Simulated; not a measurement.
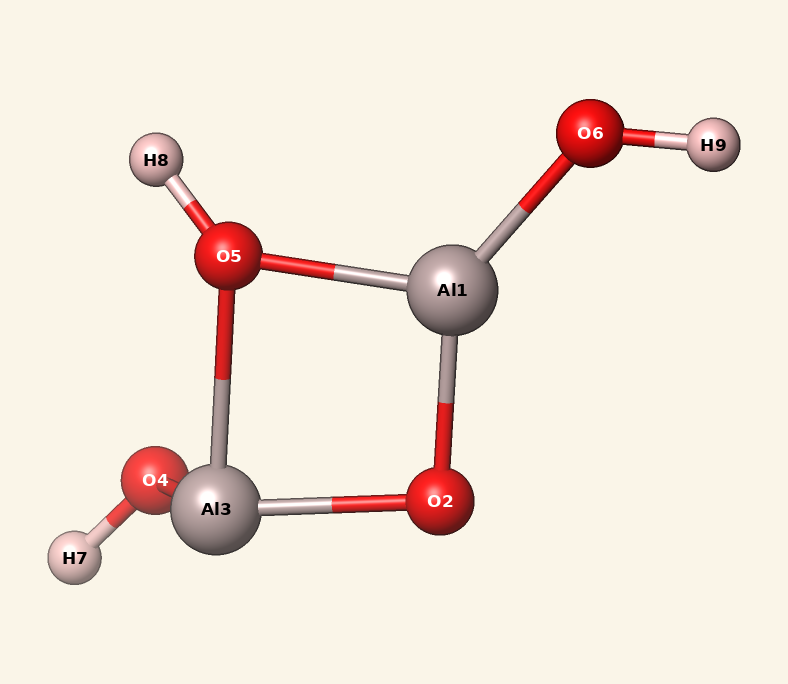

O4 lies behind Al3. The molecule seen a little off the Al3–O4 bond, Al3 in front. Atoms fade into the background with distance from the viewer. Charge 0, doublet. The geometry was computed by an optimisation with PBE0-D4/def2-TZVP.

> What is the torsion angle O5–Al3–O4–H7? The sign is positive where the front bond must turn clockwise to cover the back bond.

−142°, anticlinal.

Run time: the PBE0-D4/def2-TZVP relaxation behind this (9 atoms in its input) took 17 s (wall time) on one NVIDIA H100 GPU, with 4 threads of AMD EPYC 7R13. The host and GPU were shared, and the program was a development build.
